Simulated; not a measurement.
**C₇H₆ (triplet): geometry at several levels**

Aim: geometry at several levels, for C₇H₆ (triplet), with the cost of each level. Spin multiplicity 3.

Computed with an electronic-structure code (the levels named in each step, unless a step's input says otherwise).

## (1) The structure to begin with

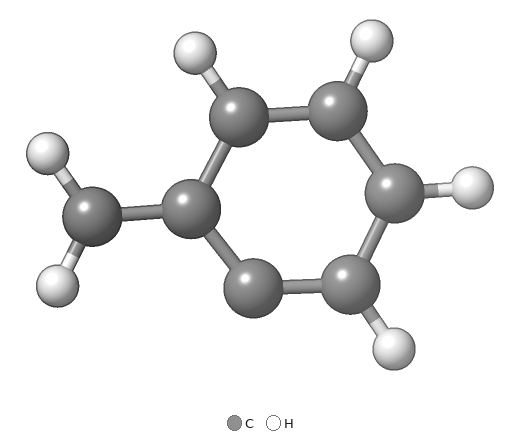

The starting structure, seen from a chosen angle (carbon grey, hydrogen white).

As a file:

```xyz
13

C     2.4007   -0.0563   -0.1858
C     1.0285   -0.0409   -0.0798
C     0.2211   -1.1820   -0.1824
C    -1.1244   -1.2174   -0.0915
C    -1.8034   -0.0074    0.1284
C    -1.0704    1.1697    0.2450
C     0.2968    1.1727    0.1477
H     2.9316   -0.9744   -0.3557
H     2.9739    0.8489   -0.1013
H    -1.6819   -2.1381   -0.1827
H    -2.8804   -0.0006    0.2039
H    -1.5951    2.0998    0.4154
H     0.8607    2.0900    0.2391
```

## (2) A rough first relaxation, PBE-D4/def2-SVP

Input file input.yaml:

```yaml
crystal:
  periodic: [false, false, false]
  atoms:
    - { symbol: C, position_ang: [2.40071, -0.05635, -0.18582] }
    - { symbol: C, position_ang: [1.02848, -0.04087, -0.07981] }
    - { symbol: C, position_ang: [0.22111, -1.18203, -0.18238] }
    - { symbol: C, position_ang: [-1.12438, -1.21738, -0.09151] }
    - { symbol: C, position_ang: [-1.8034, -0.00738, 0.12842] }
    - { symbol: C, position_ang: [-1.07043, 1.16965, 0.245] }
    - { symbol: C, position_ang: [0.29682, 1.17275, 0.14775] }
    - { symbol: H, position_ang: [2.93159, -0.97438, -0.3557] }
    - { symbol: H, position_ang: [2.97391, 0.84894, -0.10128] }
    - { symbol: H, position_ang: [-1.68189, -2.13812, -0.18265] }
    - { symbol: H, position_ang: [-2.88043, -0.00059, 0.2039] }
    - { symbol: H, position_ang: [-1.5951, 2.09981, 0.41538] }
    - { symbol: H, position_ang: [0.8607, 2.08998, 0.23907] }
magnetization:
  spin_polarized: true
  initial_magnetization: 2
basis:
  gaussian: { orbitals: def2-SVP }
hamiltonian:
  xc: pbe
  dispersion: d4
relax:
  f_tol: 0.03
  max_steps: 200
```

Run with:

```
$ dft run input.yaml --threads 4 --pin off --max-ram 10240MiB --backend cpu --events-out ev --progress --plain --runs-dir out
```

Standard output:

```text
Warning: RAYON_NUM_THREADS=4 ignored (pool sized by the plan → 4); use --threads N
The last accepted step is kept in <dir> (removed where the run ends without a failure and the disk answers)
Engine: dft, x86_64-unknown-linux-gnu
Functional definition: PBE
  parameter kappa = 0.804
  parameter beta = 0.06672455060314922
  exchange = pbe_x(kappa = kappa, mu = beta*pi^2/3)
  correlation = pbe_c(beta = beta)
1454 factors; their error is unknown
mean field evaluation 1: about -7327.3608 eV, gradient 4.3e1 eV
mean field evaluation 2: about -7319.3748 eV, gradient 5.9e1 eV
mean field evaluation 4: about -7338.0948 eV, gradient 6.1e0 eV
mean field evaluation 8: about -7338.3294 eV, gradient 1.3e-1 eV
mean field evaluation 16: about -7338.2462 eV, gradient 1.1e-3 eV
mean field -7338.24614939 eV, -269.6755719483 hartree, gradient 1.2e-5 eV, S^2 2.025608; 0 other end points of the search recorded, 0 dependent functions left out
the calculation of the forces begins
reference -7338.24618065 eV, -269.6755730971 hartree; 25, 23 occupied and 103, 105 virtual orbitals, 1454 factors
relax step   1: F+E_penalty+E_count = -7338.59085765 eV  Δ(F+E_penalty+E_count) = +0.000e0 eV  max|allowed force component| = 7.924e-1 eV/Å  Δτ_max = 0.0000 Å  (37 SCF iters, accepted)
these checks for a lower state are left out or cut short: starts, cluster_reference, orbital_swaps, neighbouring_geometries, increment
1454 factors; their error is unknown
mean field -7338.37351628 eV, -269.6802525952 hartree, gradient 1.3e-5 eV, S^2 2.027151; 0 other end points of the search recorded, 0 dependent functions left out
the calculation of the forces begins
reference -7338.37354815 eV, -269.6802537663 hartree; 25, 23 occupied and 103, 105 virtual orbitals, 1454 factors
relax step   2: F+E_penalty+E_count = -7338.71505539 eV  Δ(F+E_penalty+E_count) = -1.242e-1 eV  max|allowed force component| = 2.679e-1 eV/Å  Δτ_max = 0.0436 Å  (37 SCF iters, accepted)
these checks for a lower state are left out or cut short: starts, cluster_reference, orbital_swaps, neighbouring_geometries, increment
1454 factors; their error is unknown
mean field evaluation 32: about -7338.4700 eV, gradient 2.7e-3 eV
mean field -7338.38497452 eV, -269.6806736777 hartree, gradient 2.6e-5 eV, S^2 2.027632; 0 other end points of the search recorded, 0 dependent functions left out
the calculation of the forces begins
reference -7338.38500661 eV, -269.6806748568 hartree; 25, 23 occupied and 103, 105 virtual orbitals, 1454 factors
relax step   3: F+E_penalty+E_count = -7338.72540609 eV  Δ(F+E_penalty+E_count) = -1.035e-2 eV  max|allowed force component| = 8.493e-2 eV/Å  Δτ_max = 0.0149 Å  (38 SCF iters, accepted)
these checks for a lower state are left out or cut short: starts, cluster_reference, orbital_swaps, neighbouring_geometries, increment
1454 factors; their error is unknown
mean field -7338.38519039 eV, -269.6806816106 hartree, gradient 2.5e-5 eV, S^2 2.027576; 0 other end points of the search recorded, 0 dependent functions left out
the calculation of the forces begins
reference -7338.38522247 eV, -269.6806827898 hartree; 25, 23 occupied and 103, 105 virtual orbitals, 1454 factors
relax step   4: F+E_penalty+E_count = -7338.72562077 eV  Δ(F+E_penalty+E_count) = -2.147e-4 eV  max|allowed force component| = 5.480e-3 eV/Å  Δτ_max = 0.0032 Å  (32 SCF iters, accepted)
1454 factors; their error is unknown
mean field evaluation 64: about -7338.3852 eV, gradient 3.8e-4 eV
mean field -7338.38519039 eV, -269.6806816106 hartree, gradient 2.5e-5 eV, S^2 2.027576; 1 other end points of the search recorded, 0 dependent functions left out
the calculation of the forces begins
reference -7338.38522247 eV, -269.6806827898 hartree; 25, 23 occupied and 103, 105 virtual orbitals, 1454 factors
Total energy: -7338.72565285 eV, -269.6931933754 hartree
Atom 0 at     2.445111    -0.061039    -0.188162 Å, force     0.002099    -0.001383     0.000590 eV/Å
Atom 1 at     1.040524    -0.036480    -0.082150 Å, force     0.001150    -0.002588    -0.001966 eV/Å
Atom 2 at     0.220939    -1.186280    -0.186783 Å, force    -0.001116     0.002361     0.000223 eV/Å
Atom 3 at    -1.150478    -1.238277    -0.094159 Å, force    -0.002353    -0.002545     0.001889 eV/Å
Atom 4 at    -1.829141    -0.014674     0.130589 Å, force    -0.002922     0.001658    -0.000545 eV/Å
Atom 5 at    -1.088151     1.182839     0.247637 Å, force     0.003319    -0.003740     0.000257 eV/Å
Atom 6 at     0.300793     1.184070     0.146240 Å, force    -0.003520     0.005480     0.002100 eV/Å
Atom 7 at     2.979258    -1.005378    -0.361783 Å, force     0.000218    -0.000190    -0.000434 eV/Å
Atom 8 at     3.028751     0.866797    -0.098010 Å, force    -0.000028    -0.000975    -0.000331 eV/Å
Atom 9 at    -1.711110    -2.182576    -0.187880 Å, force     0.002409     0.001716    -0.000816 eV/Å
Atom 10 at    -2.927162    -0.002162     0.212715 Å, force     0.000559     0.000654     0.000192 eV/Å
Atom 11 at    -1.618154     2.131687     0.422475 Å, force     0.000162    -0.003001    -0.001359 eV/Å
Atom 12 at     0.866512     2.125504     0.239640 Å, force     0.000022     0.002555     0.000200 eV/Å
Dipole moment:    -0.086014     0.140787     0.026611 e Å
```

Run time: 3.9 s. Hardware: 4 threads of AMD EPYC 9R45 (Zen 5), shared host; peak memory 0.23 GiB.

Step by step:

```csv
step,energy from step 1 (eV),largest force component (eV/Å)
1,0.0000,0.7924
2,-0.1242,0.2679
3,-0.1345,0.0849
4,-0.1348,0.0055
```

Step 1 is the start.

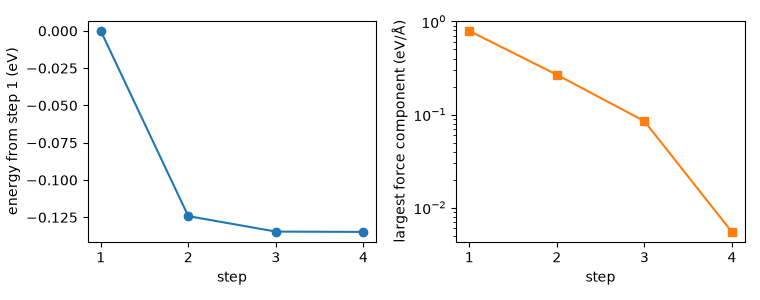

Energy and largest force along the relaxation.

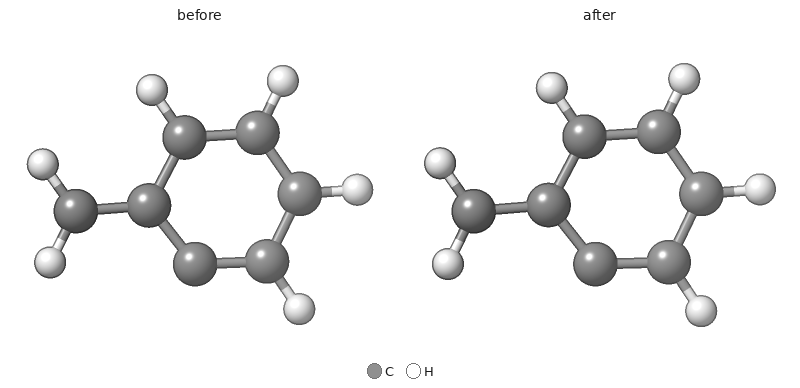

The structure before (left) and after (right) the relaxation, drawn at the same scale.

Before: Bond lengths: C1–C2 1.376 Å, C2–C3 1.402 Å, C3–C4 1.349 Å, C4–C5 1.405 Å, C5–C6 1.391 Å, C2–C7 1.435 Å, C6–C7 1.371 Å, C1–H8 1.074 Å, C1–H9 1.075 Å, C4–H10 1.080 Å, C5–H11 1.080 Å, C6–H12 1.081 Å, C7–H13 1.081 Å. Angles (14 of 19 angles, heavy atoms first): C1–C2–C3 124.0°, C1–C2–C7 122.0°, C3–C2–C7 114.0°, C2–C3–C4 126.2°, C3–C4–C5 118.0°, C4–C5–C6 119.1°, C5–C6–C7 121.4°, C2–C7–C6 121.2°, C2–C1–H8 121.0°, C2–C1–H9 121.1°, C3–C4–H10 122.1°, C5–C4–H10 119.9°, C4–C5–H11 119.9°, C6–C5–H11 120.9°.

After: Bond lengths: C1–C2 1.409 Å, C2–C3 1.416 Å, C3–C4 1.376 Å, C4–C5 1.417 Å, C5–C6 1.413 Å, C2–C7 1.445 Å, C6–C7 1.393 Å, C1–H8 1.099 Å, C1–H9 1.100 Å, C4–H10 1.102 Å, C5–H11 1.101 Å, C6–H12 1.101 Å, C7–H13 1.102 Å. Angles (14 of 19 angles, heavy atoms first): C1–C2–C3 123.9°, C1–C2–C7 122.5°, C3–C2–C7 113.7°, C2–C3–C4 127.1°, C3–C4–C5 117.1°, C4–C5–C6 119.6°, C5–C6–C7 121.2°, C2–C7–C6 121.4°, C2–C1–H8 120.8°, C2–C1–H9 120.5°, C3–C4–H10 122.3°, C5–C4–H10 120.6°, C4–C5–H11 119.9°, C6–C5–H11 120.5°.

## (3) Relaxation, HF/STO-3G

Input file input.yaml:

```yaml
crystal:
  periodic: [false, false, false]
  atoms:
    - { symbol: C, position_ang: [2.44511073, -0.06103872, -0.18816181] }
    - { symbol: C, position_ang: [1.04052389, -0.03647974, -0.08214986] }
    - { symbol: C, position_ang: [0.22093856, -1.18628047, -0.18678341] }
    - { symbol: C, position_ang: [-1.15047839, -1.2382767, -0.09415889] }
    - { symbol: C, position_ang: [-1.82914117, -0.01467422, 0.13058926] }
    - { symbol: C, position_ang: [-1.08815128, 1.18283883, 0.24763695] }
    - { symbol: C, position_ang: [0.30079339, 1.18406965, 0.14623972] }
    - { symbol: H, position_ang: [2.97925761, -1.00537792, -0.36178259] }
    - { symbol: H, position_ang: [3.02875145, 0.86679671, -0.09800965] }
    - { symbol: H, position_ang: [-1.71111038, -2.18257641, -0.18788001] }
    - { symbol: H, position_ang: [-2.9271623, -0.00216188, 0.21271481] }
    - { symbol: H, position_ang: [-1.61815404, 2.13168696, 0.42247514] }
    - { symbol: H, position_ang: [0.86651195, 2.12550391, 0.23964034] }
magnetization:
  spin_polarized: true
  initial_magnetization: 2
basis:
  gaussian: { orbitals: STO-3G }
hamiltonian:
  xc: hf
relax:
  f_tol: 0.004
  max_steps: 150
```

Run with:

```
$ dft run input.yaml --threads 4 --pin off --max-ram 10240MiB --backend cpu --events-out ev --progress --plain --runs-dir out
```

Standard output:

```text
Warning: RAYON_NUM_THREADS=4 ignored (pool sized by the plan → 4); use --threads N
[... 2 set-up lines as earlier in the session ...]
Functional definition: HF
  exchange = exact_x
  correlation = 0
645 factors; integrals over basis functions are off by at most 1.2e-5 eV
mean field evaluation 1: about -7213.1127 eV, gradient 1.5e1 eV
mean field evaluation 2: about -7213.2954 eV, gradient 1.5e1 eV
mean field evaluation 4: about -7216.3277 eV, gradient 4.1e0 eV
mean field evaluation 8: about -7217.6138 eV, gradient 3.9e-1 eV
mean field evaluation 16: about -7198.1508 eV, gradient 2.7e1 eV
mean field evaluation 32: about -7208.8893 eV, gradient 2.1e1 eV
mean field evaluation 64: about -7193.0371 eV, gradient 1.8e1 eV
mean field -7217.61671346 eV, -265.2425219435 hartree, gradient 1.9e-5 eV, S^2 3.055608; 2 other end points of the search recorded, 0 dependent functions left out
the calculation of the forces begins
reference -7217.61671346 eV, -265.2425219435 hartree; 25, 23 occupied and 16, 18 virtual orbitals, 645 factors
relax step   1: F+E_penalty+E_count = -7217.61671346 eV  Δ(F+E_penalty+E_count) = +0.000e0 eV  max|allowed force component| = 1.529e0 eV/Å  Δτ_max = 0.0000 Å  (142 SCF iters, accepted)
these checks for a lower state are left out or cut short: starts, cluster_reference, orbital_swaps, neighbouring_geometries, increment
645 factors; integrals over basis functions are off by at most 1.2e-5 eV
mean field -7217.72115955 eV, -265.2463602662 hartree, gradient 1.8e-5 eV, S^2 3.115628; 0 other end points of the search recorded, 0 dependent functions left out
the calculation of the forces begins
reference -7217.72115955 eV, -265.2463602662 hartree; 25, 23 occupied and 16, 18 virtual orbitals, 645 factors
relax step   2: F+E_penalty+E_count = -7217.72115955 eV  Δ(F+E_penalty+E_count) = -1.044e-1 eV  max|allowed force component| = 4.216e-1 eV/Å  Δτ_max = 0.0286 Å  (30 SCF iters, accepted)
these checks for a lower state are left out or cut short: starts, cluster_reference, orbital_swaps, neighbouring_geometries, increment
645 factors; integrals over basis functions are off by at most 1.2e-5 eV
mean field -7217.72616795 eV, -265.2465443215 hartree, gradient 1.8e-5 eV, S^2 3.133592; 0 other end points of the search recorded, 0 dependent functions left out
the calculation of the forces begins
reference -7217.72616795 eV, -265.2465443215 hartree; 25, 23 occupied and 16, 18 virtual orbitals, 645 factors
relax step   3: F+E_penalty+E_count = -7217.72616795 eV  Δ(F+E_penalty+E_count) = -5.008e-3 eV  max|allowed force component| = 6.384e-2 eV/Å  Δτ_max = 0.0112 Å  (30 SCF iters, accepted)
these checks for a lower state are left out or cut short: starts, cluster_reference, orbital_swaps, neighbouring_geometries, increment
645 factors; integrals over basis functions are off by at most 1.2e-5 eV
mean field -7217.72629845 eV, -265.2465491173 hartree, gradient 1.8e-5 eV, S^2 3.134024; 0 other end points of the search recorded, 0 dependent functions left out
the calculation of the forces begins
reference -7217.72629845 eV, -265.2465491173 hartree; 25, 23 occupied and 16, 18 virtual orbitals, 645 factors
relax step   4: F+E_penalty+E_count = -7217.72629845 eV  Δ(F+E_penalty+E_count) = -1.305e-4 eV  max|allowed force component| = 5.489e-3 eV/Å  Δτ_max = 0.0012 Å  (31 SCF iters, accepted)
these checks for a lower state are left out or cut short: starts, cluster_reference, orbital_swaps, neighbouring_geometries, increment
645 factors; integrals over basis functions are off by at most 1.2e-5 eV
mean field evaluation 96: about -7217.7263 eV, gradient 1.8e-5 eV
mean field -7217.72629981 eV, -265.2465491673 hartree, gradient 1.8e-5 eV, S^2 3.133963; 0 other end points of the search recorded, 0 dependent functions left out
the calculation of the forces begins
reference -7217.72629981 eV, -265.2465491673 hartree; 25, 23 occupied and 16, 18 virtual orbitals, 645 factors
relax step   5: F+E_penalty+E_count = -7217.72629981 eV  Δ(F+E_penalty+E_count) = -1.360e-6 eV  max|allowed force component| = 5.128e-4 eV/Å  Δτ_max = 0.0004 Å  (31 SCF iters, accepted)
645 factors; integrals over basis functions are off by at most 1.2e-5 eV
mean field evaluation 128: about -7204.9890 eV, gradient 2.1e1 eV
mean field evaluation 160: about -7217.7263 eV, gradient 1.5e-5 eV
mean field -7217.72629981 eV, -265.2465491673 hartree, gradient 1.8e-5 eV, S^2 3.133963; 3 other end points of the search recorded, 0 dependent functions left out
the calculation of the forces begins
reference -7217.72629981 eV, -265.2465491673 hartree; 25, 23 occupied and 16, 18 virtual orbitals, 645 factors
Total energy: -7217.72629981 eV, -265.2465491673 hartree
Atom 0 at     2.455313    -0.057969    -0.188420 Å, force     0.000310    -0.000512    -0.000125 eV/Å
Atom 1 at     1.040333    -0.036196    -0.081953 Å, force    -0.000052     0.000507    -0.000369 eV/Å
Atom 2 at     0.238462    -1.222459    -0.193054 Å, force     0.000256     0.000365     0.000343 eV/Å
Atom 3 at    -1.164278    -1.244689    -0.093812 Å, force    -0.000441     0.000095    -0.000073 eV/Å
Atom 4 at    -1.843010    -0.014237     0.131630 Å, force     0.000513    -0.000486     0.000165 eV/Å
Atom 5 at    -1.098978     1.192599     0.249925 Å, force    -0.000188     0.000140    -0.000056 eV/Å
Atom 6 at     0.309522     1.193781     0.147256 Å, force    -0.000344    -0.000168     0.000125 eV/Å
Atom 7 at     2.991068    -0.981156    -0.359589 Å, force    -0.000128     0.000007     0.000061 eV/Å
Atom 8 at     3.034799     0.850476    -0.100874 Å, force     0.000093    -0.000163     0.000018 eV/Å
Atom 9 at    -1.720537    -2.169726    -0.185416 Å, force     0.000047    -0.000029    -0.000147 eV/Å
Atom 10 at    -2.922567     0.005600     0.213251 Å, force     0.000036     0.000035     0.000077 eV/Å
Atom 11 at    -1.621301     2.125427     0.421495 Å, force     0.000074     0.000050    -0.000167 eV/Å
Atom 12 at     0.858864     2.122579     0.239930 Å, force    -0.000176     0.000158     0.000149 eV/Å
Dipole moment:    -0.018384     0.040180     0.007084 e Å
```

Run time: 1.7 s. Hardware: 4 threads of AMD EPYC 9R45 (Zen 5), shared host; peak memory 0.13 GiB.

Step by step:

```csv
step,E - E(step 1) (eV),largest force component (eV/Å)
1,0.0000,1.5290
2,-0.1044,0.4216
3,-0.1095,0.0638
4,-0.1096,0.0055
5,-0.1096,0.0005
```

Step 1 is the start.

Before: Bond lengths: C1–C2 1.409 Å, C2–C3 1.416 Å, C3–C4 1.376 Å, C4–C5 1.417 Å, C5–C6 1.413 Å, C2–C7 1.445 Å, C6–C7 1.393 Å, C1–H8 1.099 Å, C1–H9 1.100 Å, C4–H10 1.102 Å, C5–H11 1.101 Å, C6–H12 1.101 Å, C7–H13 1.102 Å. Angles (14 of 19 angles, heavy atoms first): C1–C2–C3 123.9°, C1–C2–C7 122.5°, C3–C2–C7 113.7°, C2–C3–C4 127.1°, C3–C4–C5 117.1°, C4–C5–C6 119.6°, C5–C6–C7 121.2°, C2–C7–C6 121.4°, C2–C1–H8 120.8°, C2–C1–H9 120.5°, C3–C4–H10 122.3°, C5–C4–H10 120.6°, C4–C5–H11 119.9°, C6–C5–H11 120.5°.

After: Bond lengths: C1–C2 1.419 Å, C2–C3 1.436 Å, C3–C4 1.406 Å, C4–C5 1.423 Å, C5–C6 1.423 Å, C2–C7 1.449 Å, C6–C7 1.412 Å, C1–H8 1.081 Å, C1–H9 1.081 Å, C4–H10 1.083 Å, C5–H11 1.083 Å, C6–H12 1.083 Å, C7–H13 1.083 Å. Angles (14 of 19 angles, heavy atoms first): C1–C2–C3 122.6°, C1–C2–C7 121.9°, C3–C2–C7 115.6°, C2–C3–C4 124.4°, C3–C4–C5 118.2°, C4–C5–C6 119.8°, C5–C6–C7 121.1°, C2–C7–C6 120.9°, C2–C1–H8 121.3°, C2–C1–H9 121.0°, C3–C4–H10 121.3°, C5–C4–H10 120.4°, C4–C5–H11 120.2°, C6–C5–H11 120.0°.

(Part 1 of 2 ends here.)
